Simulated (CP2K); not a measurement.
Consider tetrahydrothiophene at its PBE geometry (Å).

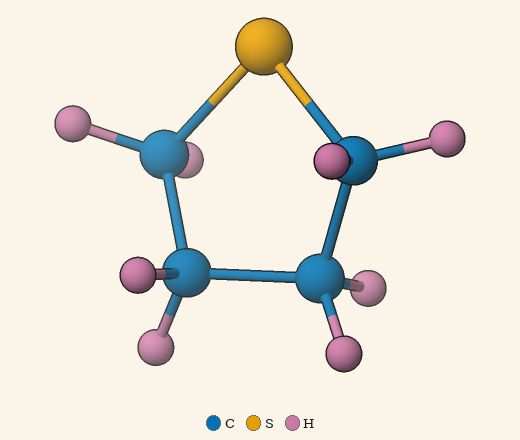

The molecule (carbon blue, sulfur orange, hydrogen pink).

```xyz
13

C     0.5547   -0.8541   -0.2452
C    -0.8670   -0.5405    0.2313
C    -1.1609    0.8980   -0.2060
S     0.4102    1.8313    0.0183
C     1.4317    0.3128    0.2177
H     0.9252   -1.8114    0.1496
H     0.5709   -0.9184   -1.3436
H    -1.6088   -1.2407   -0.1798
H    -0.9135   -0.6122    1.3284
H    -1.4589    0.9405   -1.2627
H    -1.9450    1.3727    0.3960
H     1.7149    0.2035    1.2739
H     2.3465    0.4185   -0.3779
```

Method: CP2K XAS_TDP, all-electron GAPW, PBEh(45%), aug-cc-pVDZ, TDA, GW2X-corrected core level, ZORA, spin–orbit coupling.

Predict the bright core excitations at the S L₂,₃ edge.

Leading lines: S4 167.80 eV. The leading line of an atom is its first one with 35 % of the strongest within 2.5 eV of its lowest line over the strength cut. Core ionisation energies at this level: S4 169.89/169.98/171.05 eV; the 2p½ level lies 1.11 eV above the 2p3/2 pair.

The first six lines of each atom with a strength over 0.0003:

```
              atom  energy (eV)  states  strength, one atom  above the computed threshold
S4 (bonded to 2 C)       166.47       1              0.0014                              
                         166.73       1              0.0015                              
                         167.54       1              0.0011                              
                         167.69       1              0.0011                              
                         167.73       1              0.0014                              
                         167.80       1              0.0022
```

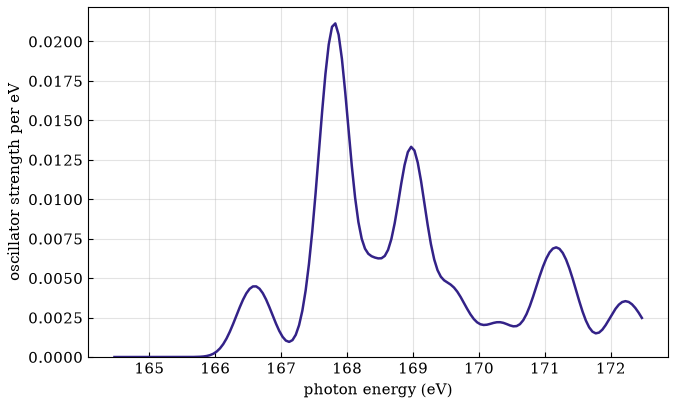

All atoms added, broadened by 0.5 eV.

Lines are vertical, at one geometry, with no vibrational structure. GW2X ionisation energies and lines can be off by 1 to 2 eV either way, and a good line position may hide errors that cancel. Rydberg lines, and the discretised continuum above threshold, depend on the basis and the box.

Run time: 25 s on 2 threads of Arm Neoverse V2, shared host (CP2K, core-level spectrum, PBEh(45%), all-electron, C4H8S, 13 atoms, basis aug-cc-pVDZ).

[Banner, clock and machine lines of the logs are left out without a mark of their own.]

[Logs are printed without paths, hosts, clocks, repeated set-up lines and the standing remarks that a program may print on its own settings, such as how far it seeks lower states.]

[Hosts, paths, dates, database ids (printed as entryN), source tags and the programs' standing remarks are cut or masked in the printed files.]
